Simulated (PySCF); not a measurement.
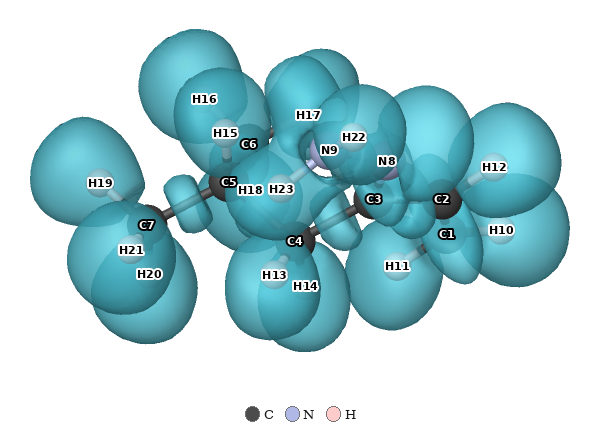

*C₇H₁₄N₂ (SMILES C=C/C(CC(C)C)=N/N). Isosurface of the electron localisation function at 0.75 (cyan), seen from one side. Only the valence region is drawn (cores and ρ < 0.01 e/Å³ removed).*

Geometry: GFN2-xTB.

Theory: PBE0/pcSseg-1, SCF density, gas phase, non-relativistic in PySCF 2.14.0.

```xyz
23

C     1.7479   -1.8412    1.4160
C     2.1033   -1.0462    0.4117
C     1.3973    0.1228   -0.0804
C     0.1072    0.5944    0.5455
C    -1.1231    0.2285   -0.3037
C    -1.3558   -1.2794   -0.3002
C    -2.3602    0.9585    0.2152
N     1.9732    0.7017   -1.0694
N     1.4438    1.7571   -1.7085
H     2.3542   -2.6848    1.6975
H     0.8502   -1.6984    1.9924
H     3.0161   -1.2466   -0.1334
H     0.1479    1.6852    0.6568
H    -0.0020    0.1731    1.5439
H    -0.9375    0.5433   -1.3367
H    -2.1851   -1.5351   -0.9564
H    -0.4678   -1.8038   -0.6443
H    -1.5957   -1.6262    0.7031
H    -3.2310    0.7006   -0.3833
H    -2.5605    0.6807    1.2483
H    -2.2244    2.0377    0.1717
H     2.1460    2.2752   -2.2166
H     0.7511    2.3300   -1.2316
```

> Describe the localisation domains.

At this value the surface marks out six regions between bonded C–C atoms (shared pairs), twelve regions around hydrogen nuclei, one region on N in which the atom's valence shell and bonds are merged and one joined region spread over several atoms (H, N), in which their bonds and any lone pairs are merged.

Values along some short contacts:
C–N (1.28 Å): the ELF peaks at about 0.90 between the atoms; a covalent bond. C–C (1.33 Å): the ELF peaks at about 0.95 between the atoms; a multiple bond.

The PBE0/pcSseg-1 NMR shielding run behind this (23 atoms in its input) took 3.1 min (wall time) on one thread (processor not recorded).
